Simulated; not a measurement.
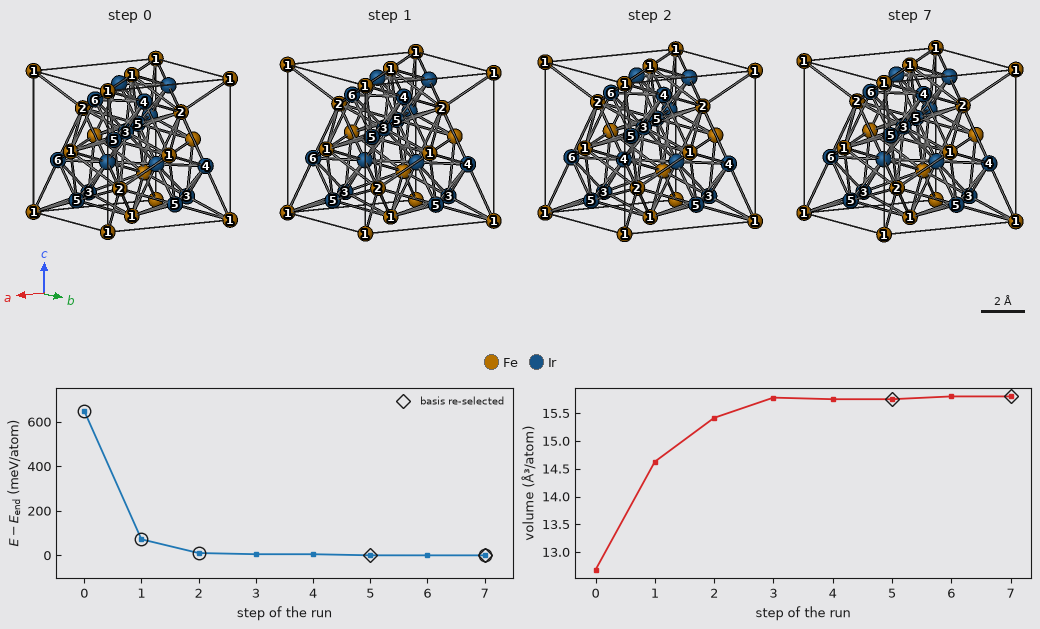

Frames of a relaxation of crystalline FeIr₂ (built on the cubic Laves (C15)_227 type) (coarse preliminary run), marked on the history of the run. The picture is a ball-and-stick view of the conventional cell (4 times the calculation's cell), seen from a free direction. Lengths and directions refer to the drawn axes.

Case: cubic Laves (C15) type (Fd-3m, No. 227).

Level of theory: DFT PBE, scalar-relativistic, plane waves, PAW.

Input
```yaml
crystal:
  lattice:
    - [0.0, 3.3632579532, 3.3632579532]
    - [3.3632579532, 0.0, 3.3632579532]
    - [3.3632579532, 3.3632579532, 0.0]
  atoms:
    - { symbol: Fe, position: [0.0, 0.0, 0.0], spin: 3.33 }
    - { symbol: Fe, position: [0.25, 0.25, 0.25], spin: 3.33 }
    - { symbol: Ir, position: [0.625, 0.625, 0.625], spin: 0.43 }
    - { symbol: Ir, position: [0.125, 0.625, 0.625], spin: 0.43 }
    - { symbol: Ir, position: [0.625, 0.625, 0.125], spin: 0.43 }
    - { symbol: Ir, position: [0.625, 0.125, 0.625], spin: 0.43 }
basis:
  ecutwfc: 420
kpoints:
  mp_grid: { grid: [4, 4, 4] }
hamiltonian:
  xc: pbe
scf:
  occupations: { method: gaussian, width: 0.1 }
  lower_state_search: "off"
output:
  forces: true
  stress: true
  eigenvalues: true
  populations: true
magnetization:
  spin_polarized: true
relax:
  adjacent_minimum: "off"
  f_tol: 0.04
  max_steps: 70
  cell: { stress_tol: 0.4 }
```

Command:
```bash
dft run input.yaml --threads 1 --pin off --max-ram 2560MiB --backend cpu --events-out ev --progress --plain --runs-dir out
```

Q: Describe the path.

A: The atoms keep their places relative to the cell (all moves are under 0.005 Å). The volume changes by +24.6 %, with a = b = c 6.727 → 7.238 Å (+7.6 %). Some distances before and after: Fe1–Fe2 2.913 → 3.134 Å, Fe1–Ir3 2.789 → 3.001 Å, Ir3–Ir4 2.378 → 2.559 Å. The space group stays Fd-3m (No. 227). The energy falls by 649 meV per atom in 5 accepted moves (7 points after the start). All forces vanish by symmetry, so only the cell relaxes. The pressure goes from 81.90 to 0.04 GPa. The SCF was repeated twice at an unchanged geometry on a basis and grid sized afresh for the cell, which shifted the energy by 4.9 meV per atom at most. Energy changes below include the shifts from bases selected anew. From step 0 to 1: volume +15.3 %, energy −577 meV per atom. From step 1 to 2: volume +5.4 %, energy −61.7 meV per atom. From step 2 to 7: volume +2.5 %, energy −10.4 meV per atom.

```csv
step,"E − E(0), meV/atom","pressure, GPa","volume, Å³/atom",note
0,0.00,81.90,12.681,
1,-577.07,20.51,14.628,
2,-638.80,5.39,15.417,
3,-644.10,-0.44,15.781,
4,-644.16,0.00,15.752,
5,-649.07,0.77,15.752,"same geometry, new basis"
6,-649.17,0.05,15.802,
7,-649.24,0.04,15.802,"same geometry, new basis"
```

Cost: the PBE cell relaxation behind this (6 atoms in its input) took 63 s (wall time) on one thread of Arm Neoverse V1, with a peak memory of 0.42 GiB. The host was shared with other jobs. The program was a development build.
